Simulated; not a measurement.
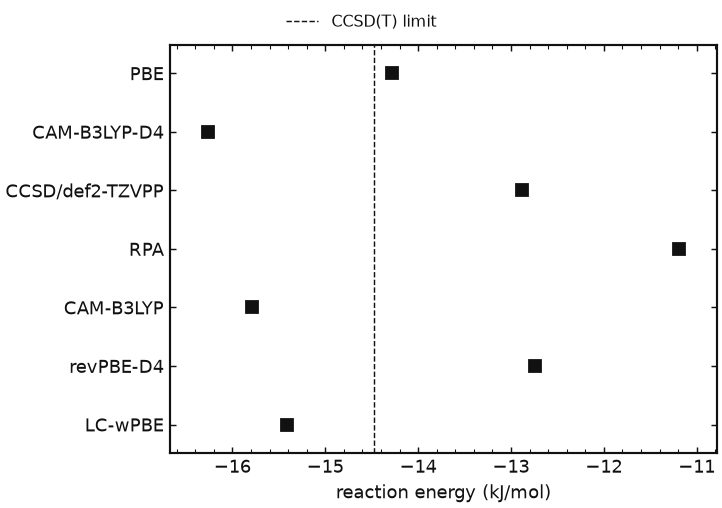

Electronic reaction energy of Al₂BH₃BrCl ([AlH2][BH][Al]([Cl])[Br]) + C₂H₈Ge (C[CH2][GeH3]) → C₂H₅AlBrCl (C[CH2][Al]([Cl])[Br]) + AlBGeH₆ ([AlH2][BH][GeH3]) (SMILES in brackets) at several levels (functionals in def2-TZVPP unless a basis is named), isolated molecules at PBE0-D4 triple-zeta geometries, minima by their frequencies, no zero-point or thermal terms. The line is frozen-core CCSD(T) at the basis limit (MP2 extrapolated from triple and quadruple zeta, plus CCSD(T) less MP2 in a smaller set). RPA holds a correlation term that converges slowly with the basis, so part of the distance to the limit is basis error. No dispersion term is added to PBE, CAM-B3LYP and LC-wPBE. The distance of CCSD/def2-TZVPP to the limit includes basis error.

Which level comes closest to the line (CCSD(T) limit), and which misses most?

Answer. Closest PBE (−14.3 kJ/mol), against −14.5 kJ/mol; farthest RPA (−11.2 kJ/mol).

What do zero-point energy and temperature add?

Answer. Zero-point change −2.8 kJ/mol; at 298.15 K and 1 bar the CCSD(T) limit plus thermal terms gives an enthalpy of reaction of −16.5 and a free energy of −20.1 kJ/mol (harmonic PBE0-D4 modes, ideal gas).

Caveats: no scalar relativity up to krypton; outer-core shells are correlated without core-valence functions, which makes the correlated values less sure; one conformer of each flexible molecule.
